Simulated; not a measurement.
Run report: AlH3, molecular dynamics (part 1 of 2)

The run: molecular dynamics of AlH3. Method and program: RKS PBE0/def2-SVP.

One setting was made poor on purpose. It belongs to a series of runs on one base structure; here: dynamics from the start. Figures and captions count atoms from 1; the log counts them from 0 in places.

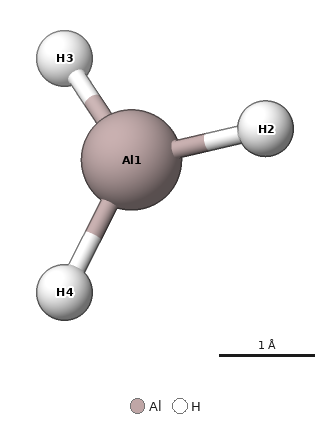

Figure 1. The structure as given in the input (ball-and-stick view, seen at a tilt; atoms are numbered from 1 in the order of the input). Sticks mark near contacts. Bond lengths as drawn: Al–H 1.59 Å.

**Results in brief**

- outcome: finished
- mean temperature over the second half: 637 K
- trajectory: 40 steps, 100 fs
- ensemble: nvt_langevin
- temperature in the input: 700.0 K
- time step: 2.5 fs
- potential energy (last step): −6639.1079 eV
- mean-field energy (last step): −6639.1079 eV
- largest force (length of the vector) (last step): 2.195 eV/Å
- hardware: 1 thread of Arm Neoverse V1, 24 GiB of memory available, shared host
- wall time: 17 s
- peak memory: 0.072 GiB

A deliberately poor setting: time step. So short a trajectory is not equilibrated. The logged temperature at the start can lie below the typed one, since it is counted over all degrees of freedom.

**Input**
```yaml
crystal:
  periodic: [false, false, false]
  atoms:
    - { symbol: Al, position_ang: [0.0, 0.0, 3.0e-06] }
    - { symbol: H, position_ang: [0.0, 0.0, 1.590162] }
    - { symbol: H, position_ang: [1.377115, 0.0, -0.795083] }
    - { symbol: H, position_ang: [-1.377115, 0.0, -0.795083] }
basis:
  gaussian: { orbitals: def2-SVP }
hamiltonian:
  xc: pbe0
md:
  timestep: 2.5
  n_steps: 40
  ensemble: nvt_langevin
  temperature: 700.0
  initial_velocities: maxwell_boltzmann
  seed: 871189
  friction: 0.05
```

Launch command:
```bash
dft run input.yaml --threads 1 --pin off --max-ram 2048MiB --backend cpu --events-out ev --progress --plain --runs-dir out
```

**Log**
```
Engine: dft, aarch64-unknown-linux-gnu
Functional definition: PBE0
  parameter a = 0.25
  parameter kappa = 0.804
  parameter beta = 0.06672455060314922
  exchange = (1 - a)*pbe_x(kappa = kappa, mu = beta*pi^2/3) + a*exact_x
  correlation = pbe_c(beta = beta)
337 factors; integrals over basis functions are off by at most 2.0e-4 eV
mean field evaluation 1: about -6639.0377 eV, gradient 9.0e0 eV
mean field evaluation 2: about -6639.3420 eV, gradient 2.3e0 eV
mean field evaluation 4: about -6639.3626 eV, gradient 1.8e-2 eV
mean field evaluation 8: about -6639.3626 eV, gradient 8.3e-5 eV
mean field -6639.36255048 eV, -243.9920734085 hartree, gradient 8.3e-5 eV, S^2 0.000000; 0 other end points of the search recorded, 0 dependent functions left out
the calculation of the forces begins
reference -6639.36257531 eV, -243.9920743211 hartree; 8, 8 occupied and 25, 25 virtual orbitals, 337 factors
md step     0: t =     0.00 fs  T =   525.0 K  F+E_penalty+E_count = -6639.36255048 eV  E_kin = 0.271446 eV  (18 SCF iters)
these checks for a lower state are left out or cut short: starts, cluster_reference, orbital_swaps, neighbouring_geometries, increment
337 factors; integrals over basis functions are off by at most 1.9e-4 eV
mean field -6639.19506747 eV, -243.9859185215 hartree, gradient 2.6e-5 eV, S^2 0.000000; 0 other end points of the search recorded, 0 dependent functions left out
[... from here on the field's lines of each further geometry are left out, up to the last ...]
md step     1: t =     2.50 fs  T =   349.4 K  F+E_penalty+E_count = -6639.19506747 eV  E_kin = 0.180671 eV  (18 SCF iters)
md step     2: t =     5.00 fs  T =   206.6 K  F+E_penalty+E_count = -6639.15264511 eV  E_kin = 0.106804 eV  (19 SCF iters)
md step     3: t =     7.50 fs  T =   477.2 K  F+E_penalty+E_count = -6639.21261499 eV  E_kin = 0.246708 eV  (19 SCF iters)
md step     4: t =    10.00 fs  T =   487.1 K  F+E_penalty+E_count = -6639.22288301 eV  E_kin = 0.251846 eV  (18 SCF iters)
md step     5: t =    12.50 fs  T =   447.0 K  F+E_penalty+E_count = -6639.08945107 eV  E_kin = 0.231139 eV  (19 SCF iters)
md step     6: t =    15.00 fs  T =   518.8 K  F+E_penalty+E_count = -6638.96655939 eV  E_kin = 0.268218 eV  (19 SCF iters)
md step     7: t =    17.50 fs  T =   873.7 K  F+E_penalty+E_count = -6639.18271363 eV  E_kin = 0.451753 eV  (19 SCF iters)
md step     8: t =    20.00 fs  T =   931.0 K  F+E_penalty+E_count = -6639.06443123 eV  E_kin = 0.481347 eV  (18 SCF iters)
md step     9: t =    22.50 fs  T =   669.5 K  F+E_penalty+E_count = -6639.00848128 eV  E_kin = 0.346183 eV  (19 SCF iters)
md step    10: t =    25.00 fs  T =  1180.7 K  F+E_penalty+E_count = -6639.04628557 eV  E_kin = 0.610481 eV  (19 SCF iters)
md step    11: t =    27.50 fs  T =  1015.5 K  F+E_penalty+E_count = -6639.07435236 eV  E_kin = 0.525063 eV  (18 SCF iters)
md step    12: t =    30.00 fs  T =  1605.2 K  F+E_penalty+E_count = -6639.14836919 eV  E_kin = 0.829968 eV  (19 SCF iters)
md step    13: t =    32.50 fs  T =   884.6 K  F+E_penalty+E_count = -6639.02281890 eV  E_kin = 0.457399 eV  (18 SCF iters)
md step    14: t =    35.00 fs  T =   544.3 K  F+E_penalty+E_count = -6639.10527362 eV  E_kin = 0.281437 eV  (18 SCF iters)
md step    15: t =    37.50 fs  T =   520.8 K  F+E_penalty+E_count = -6639.12183568 eV  E_kin = 0.269297 eV  (18 SCF iters)
md step    16: t =    40.00 fs  T =   376.9 K  F+E_penalty+E_count = -6639.13569130 eV  E_kin = 0.194873 eV  (19 SCF iters)
md step    17: t =    42.50 fs  T =   312.7 K  F+E_penalty+E_count = -6639.13640307 eV  E_kin = 0.161684 eV  (19 SCF iters)
md step    18: t =    45.00 fs  T =   217.4 K  F+E_penalty+E_count = -6639.19450897 eV  E_kin = 0.112390 eV  (18 SCF iters)
md step    19: t =    47.50 fs  T =   365.8 K  F+E_penalty+E_count = -6639.28403266 eV  E_kin = 0.189150 eV  (19 SCF iters)
md step    20: t =    50.00 fs  T =   692.4 K  F+E_penalty+E_count = -6639.24528569 eV  E_kin = 0.357978 eV  (18 SCF iters)
md step    21: t =    52.50 fs  T =   592.0 K  F+E_penalty+E_count = -6639.26658627 eV  E_kin = 0.306064 eV  (19 SCF iters)
md step    22: t =    55.00 fs  T =   484.3 K  F+E_penalty+E_count = -6639.27159628 eV  E_kin = 0.250413 eV  (18 SCF iters)
md step    23: t =    57.50 fs  T =   292.0 K  F+E_penalty+E_count = -6639.15884472 eV  E_kin = 0.150976 eV  (19 SCF iters)
md step    24: t =    60.00 fs  T =   143.5 K  F+E_penalty+E_count = -6639.15959559 eV  E_kin = 0.074180 eV  (18 SCF iters)
md step    25: t =    62.50 fs  T =   414.8 K  F+E_penalty+E_count = -6639.23062257 eV  E_kin = 0.214486 eV  (18 SCF iters)
md step    26: t =    65.00 fs  T =   410.6 K  F+E_penalty+E_count = -6639.19428641 eV  E_kin = 0.212305 eV  (19 SCF iters)
md step    27: t =    67.50 fs  T =   423.9 K  F+E_penalty+E_count = -6639.20370915 eV  E_kin = 0.219170 eV  (18 SCF iters)
md step    28: t =    70.00 fs  T =  1097.7 K  F+E_penalty+E_count = -6639.31484863 eV  E_kin = 0.567551 eV  (18 SCF iters)
md step    29: t =    72.50 fs  T =   795.5 K  F+E_penalty+E_count = -6639.24199739 eV  E_kin = 0.411306 eV  (18 SCF iters)
md step    30: t =    75.00 fs  T =   486.6 K  F+E_penalty+E_count = -6639.14785755 eV  E_kin = 0.251600 eV  (19 SCF iters)
md step    31: t =    77.50 fs  T =   865.0 K  F+E_penalty+E_count = -6639.32149040 eV  E_kin = 0.447217 eV  (18 SCF iters)
md step    32: t =    80.00 fs  T =   962.8 K  F+E_penalty+E_count = -6639.23276806 eV  E_kin = 0.497827 eV  (18 SCF iters)
md step    33: t =    82.50 fs  T =   426.4 K  F+E_penalty+E_count = -6638.98999691 eV  E_kin = 0.220465 eV  (19 SCF iters)
md step    34: t =    85.00 fs  T =   534.5 K  F+E_penalty+E_count = -6639.11507632 eV  E_kin = 0.276378 eV  (19 SCF iters)
md step    35: t =    87.50 fs  T =   712.3 K  F+E_penalty+E_count = -6639.21593241 eV  E_kin = 0.368293 eV  (18 SCF iters)
md step    36: t =    90.00 fs  T =   780.0 K  F+E_penalty+E_count = -6639.14031844 eV  E_kin = 0.403267 eV  (19 SCF iters)
md step    37: t =    92.50 fs  T =   519.7 K  F+E_penalty+E_count = -6638.98719956 eV  E_kin = 0.268688 eV  (19 SCF iters)
md step    38: t =    95.00 fs  T =   733.4 K  F+E_penalty+E_count = -6639.26659639 eV  E_kin = 0.379194 eV  (19 SCF iters)
md step    39: t =    97.50 fs  T =  1128.9 K  F+E_penalty+E_count = -6639.21543744 eV  E_kin = 0.583700 eV  (18 SCF iters)
the calculation of the forces begins
reference -6639.10786953 eV, -243.9827140563 hartree; 8, 8 occupied and 25, 25 virtual orbitals, 337 factors
337 factors; integrals over basis functions are off by at most 2.7e-4 eV
mean field evaluation 224: about -6639.1078 eV, gradient 1.5e-5 eV
mean field -6639.10784458 eV, -243.9827131394 hartree, gradient 1.5e-5 eV, S^2 0.000000; 1 other end points of the search recorded, 0 dependent functions left out
the calculation of the forces begins
reference -6639.10786953 eV, -243.9827140563 hartree; 8, 8 occupied and 25, 25 virtual orbitals, 337 factors
md step    40: t =   100.00 fs  T =   882.1 K  F+E_penalty+E_count = -6639.10784458 eV  E_kin = 0.456083 eV  (18 SCF iters)
```

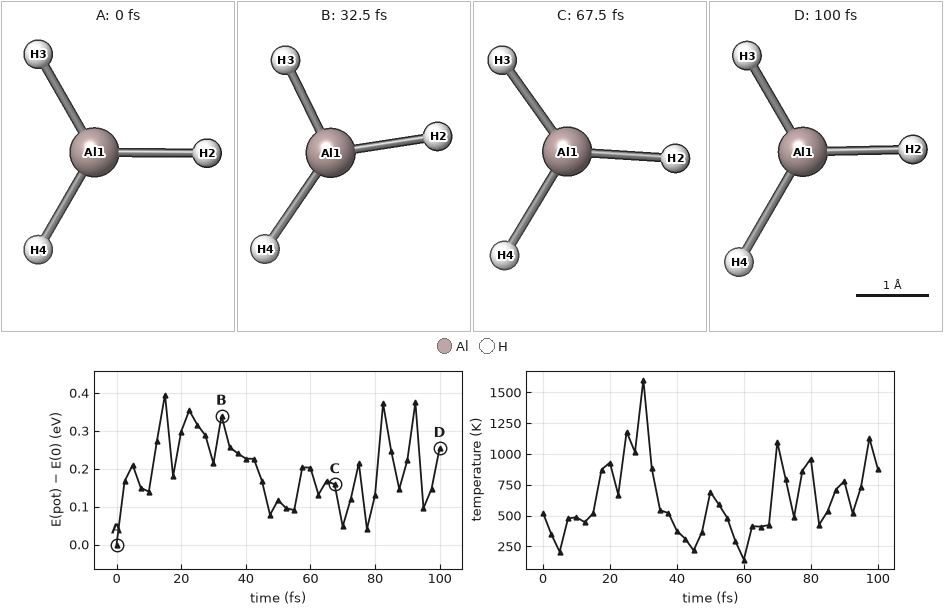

Figure 2. Frames of the molecular dynamics (ball-and-stick, seen on its broad side) above the curves, on which the letters mark them. The trajectory kept here has 41 frames over 100 fs. The temperature starts at 525 K, ranges from 143 to 1605 K and averages 637 K over the second half. The potential energy ends 0.255 eV above its first value. After an unweighted best fit of the last frame on the first, the root-mean-square displacement is 0.10 Å, and H4 has moved furthest (0.16 Å).

```
Total energy: -6639.10786953 eV, -243.9827140563 hartree
Atom 0 at     0.196668     0.049745     0.168448 Å, force    -1.770402     0.350183    -1.248964 eV/Å
Atom 1 at     0.290887     0.225250     1.709675 Å, force    -0.080903     0.093848     0.488185 eV/Å
Atom 2 at     1.463974    -0.439340    -0.609075 Å, force     0.230141    -0.096311    -0.232690 eV/Å
Atom 3 at    -1.331374     0.385845    -0.734192 Å, force     1.621164    -0.347720     0.993469 eV/Å
Dipole moment:     0.069318    -0.010508     0.055297 e Å
```

**Trajectory as extended XYZ (Å, eV, eV/Å), 41 frames, from step=0 to step=40**
```
4
Properties=species:S:1:pos:R:3:forces:R:3 step=0 time_fs=0.0 energy=-6639.36255 temperature=525.0
Al    0.0000    0.0000    0.0000    0.0000   0.0000   0.0000
H     0.0000    0.0000    1.5902    0.0000   0.0000   0.0002
H     1.3771    0.0000   -0.7951    0.0001   0.0000  -0.0001
H    -1.3771    0.0000   -0.7951   -0.0001   0.0000  -0.0001
4
Properties=species:S:1:pos:R:3:forces:R:3 step=1 time_fs=2.5 energy=-6639.19507 temperature=349.4
Al   -0.0066    0.0004    0.0049    2.3273   0.0072  -0.4355
H    -0.0165    0.0404    1.5641    0.0467  -0.0044   0.4091
H     1.4480   -0.0231   -0.8983   -1.0012   0.0058   0.7781
H    -1.2680    0.0049   -0.7955   -1.3727  -0.0086  -0.7517
4
Properties=species:S:1:pos:R:3:forces:R:3 step=2 time_fs=5.0 energy=-6639.15265 temperature=206.6
Al   -0.0072    0.0006    0.0091    2.2328   0.0649  -0.8186
H    -0.0137    0.1055    1.5731    0.0198  -0.0400   0.2712
H     1.4802   -0.0523   -0.9293   -1.2656   0.0004   1.0031
H    -1.2632    0.0373   -0.8459   -0.9871  -0.0254  -0.4557
4
Properties=species:S:1:pos:R:3:forces:R:3 step=3 time_fs=7.5 energy=-6639.21262 temperature=477.2
Al   -0.0038   -0.0033    0.0149    0.9686   0.3752  -1.0434
H     0.0147    0.1744    1.6080   -0.0560  -0.1523  -0.2114
H     1.4696   -0.0553   -0.8919   -1.1427  -0.0781   0.8592
H    -1.3353    0.1067   -0.9052    0.2301  -0.1447   0.3956
4
Properties=species:S:1:pos:R:3:forces:R:3 step=4 time_fs=10.0 energy=-6639.22288 temperature=487.1
Al    0.0001   -0.0107    0.0187   -0.2903   0.8461  -0.5012
H     0.0239    0.2295    1.6392   -0.0899  -0.3010  -0.5929
H     1.3901   -0.0420   -0.8307   -0.3521  -0.2153   0.3555
H    -1.3783    0.2059   -0.9255    0.7323  -0.3298   0.7385
4
Properties=species:S:1:pos:R:3:forces:R:3 step=5 time_fs=12.5 energy=-6639.08945 temperature=447.0
Al    0.0007   -0.0167    0.0158   -2.4076   1.2157   0.7536
H    -0.0134    0.2503    1.6325   -0.0327  -0.3866  -0.5487
H     1.2507   -0.0303   -0.7648    1.7606  -0.3642  -0.8943
H    -1.3716    0.3081   -0.9097    0.6798  -0.4649   0.6894
4
Properties=species:S:1:pos:R:3:forces:R:3 step=6 time_fs=15.0 energy=-6638.96656 temperature=518.8
Al   -0.0077   -0.0206    0.0108   -3.1166   1.3178   1.3618
H    -0.0773    0.2238    1.6082    0.0672  -0.4011  -0.2892
H     1.1817   -0.0351   -0.7692    2.8013  -0.4597  -1.4901
H    -1.3195    0.4019   -0.8849    0.2482  -0.4571   0.4176
4
Properties=species:S:1:pos:R:3:forces:R:3 step=7 time_fs=17.5 energy=-6639.18271 temperature=873.7
Al   -0.0246   -0.0248    0.0084   -0.0257   0.8865   0.1131
H    -0.1398    0.1671    1.5667    0.1149  -0.3543   0.2687
H     1.2713   -0.0885   -0.8392    0.6812  -0.4327  -0.0656
H    -1.2149    0.4687   -0.8466   -0.7705  -0.0994  -0.3162
4
Properties=species:S:1:pos:R:3:forces:R:3 step=8 time_fs=20.0 energy=-6639.06443 temperature=931.0
Al   -0.0454   -0.0281    0.0091    2.1458   0.2414  -1.0773
H    -0.2037    0.0913    1.5226    0.0702  -0.2929   0.9905
H     1.4008   -0.1905   -0.8919   -0.9368  -0.2103   0.8987
H    -1.1500    0.5250   -0.8425   -1.2791   0.2618  -0.8118
4
Properties=species:S:1:pos:R:3:forces:R:3 step=9 time_fs=22.5 energy=-6639.00848 temperature=669.5
Al   -0.0650   -0.0261    0.0125    1.8792   0.2970  -2.0271
H    -0.2688    0.0112    1.5236    0.0119  -0.2584   0.9469
H     1.4685   -0.2940   -0.9033   -1.5156   0.0304   1.1926
H    -1.1614    0.5902   -0.9279   -0.3755  -0.0690  -0.1124
```
